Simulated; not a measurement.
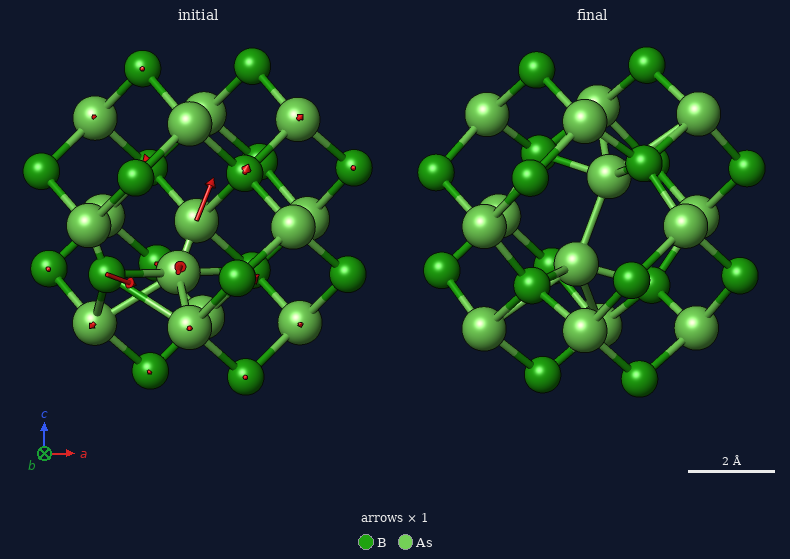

The structure of a defect cell of composition B$_{32}$As$_{33}$ (cell charge −3) before (left) and after (right) a relaxation, at one scale. The red arrows give the displacements, at their true length.

Style: ball-and-stick. Shown: the atoms within 4.2 Å of the atom that moves most (axes of the cell of the calculation (origin shifted)), from a free direction.

Level of theory: DFT, PBEsol, PAW, plane waves. Set-up: plane-wave cutoff 420 eV; k-point mesh 1 × 1 × 1; mesh shifted by (0.25, 0.25, 0.25); no spin polarisation; atoms relaxed in a fixed cell; force threshold 0.03 eV/Å; at most 80 steps.

> What changed between the two?

Over 13 geometry steps the energy falls by 47.339 eV per cell of the calculation. The largest force component goes from 140 to 0.016 eV/Å. The largest move is that of an As atom, 1.14 Å along [1 1 3]. Largest moves by element: As 1.14 Å, B 0.99 Å. The lattice vectors keep their values. Some distances before and after: As–B 3.939 → 2.822 Å, As–As 1.320 → 2.188 Å, As–As 2.343 → 3.180 Å, As–B 2.086 → 2.904 Å. Bonds break, among them: As–As (2.34 → 3.18 Å). Among the angles between lasting bonds that change: As–B–As 61.5° → 106.5°, B–As–B 177.9° → 137.1°, B–As–As 120.9° → 85.6°.

Limits of the set-up: the cell is charged, on a uniform background, and energies carry no finite-size correction.

Cost: the run behind this (65 atoms in its input, 3 SCF iterations) took 14 s of wall time on one NVIDIA GB300 GPU, with 8 threads of Arm Neoverse V2. Command: `dft run in.yaml --threads 8 --pin off --max-ram 118750MiB --runs-dir r --events-out ev --progress --plain --backend cuda --devices 0,`. The host was shared with other jobs. The program was a development build.
